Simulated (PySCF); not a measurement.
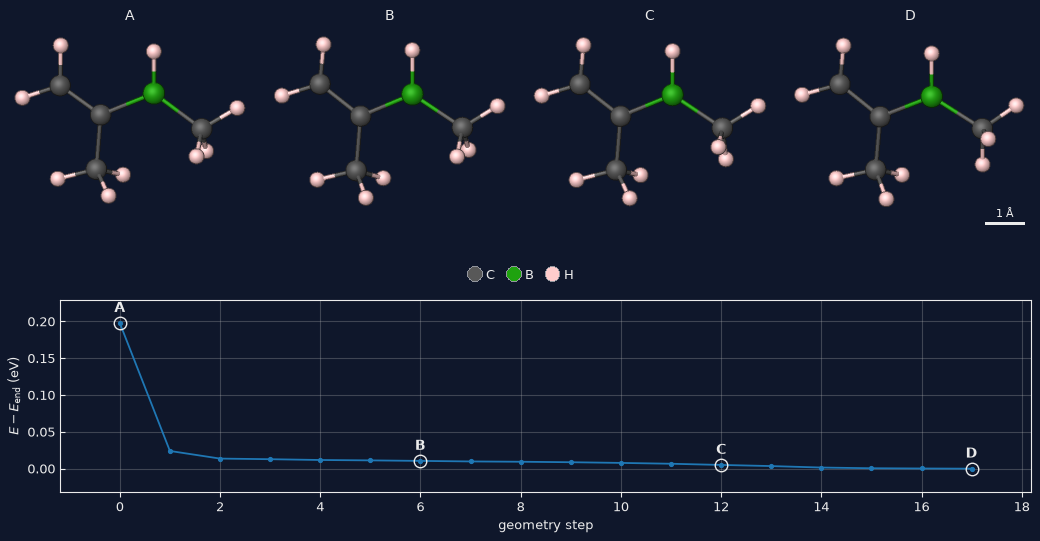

Frames of a relaxation of C$_{4}$H$_{9}$B, marked on the history of the run. A ball-and-stick model, seen at a tilt.

The start comes from GFN2-xTB. Its atoms were then displaced at random by about 0.01 Å.

Theory: PBE0-D3(BJ)/def2-SVP geometry optimisation, gas phase (PySCF). 

### What happens along the run?

The energy falls by 0.198 eV in 17 geometry steps. The largest move after the best rigid fit is that of an H atom, 0.62 Å. By element the largest moves are H 0.62 Å, B 0.10 Å, C 0.10 Å. Near-neighbour distances that change, for instance: B–H 1.159 → 1.216 Å, C–C 1.303 → 1.348 Å, B–C 1.596 → 1.558 Å, C–H 1.072 → 1.101 Å. Among the angles between lasting bonds that change: C–B–H 123.6° → 118.5°, C–B–C 120.0° → 124.5°, H–C–H 111.9° → 107.9°. Among other motions, groups turn about B–C by about 30°. From step 0 to 6: an H atom moves most (0.09 Å), energy −0.187 eV. From step 6 to 12: H atoms move most (0.33 Å), energy −0.005 eV. From step 12 to 17: an H atom moves most (0.35 Å), energy −0.005 eV.

The PBE0-D3(BJ)/def2-SVP geometry optimisation behind this (14 atoms in its input) took 66 s of wall time on one thread of Arm Neoverse V2, with a peak memory of 0.48 GiB. The host was shared with other jobs, which can slow a run.
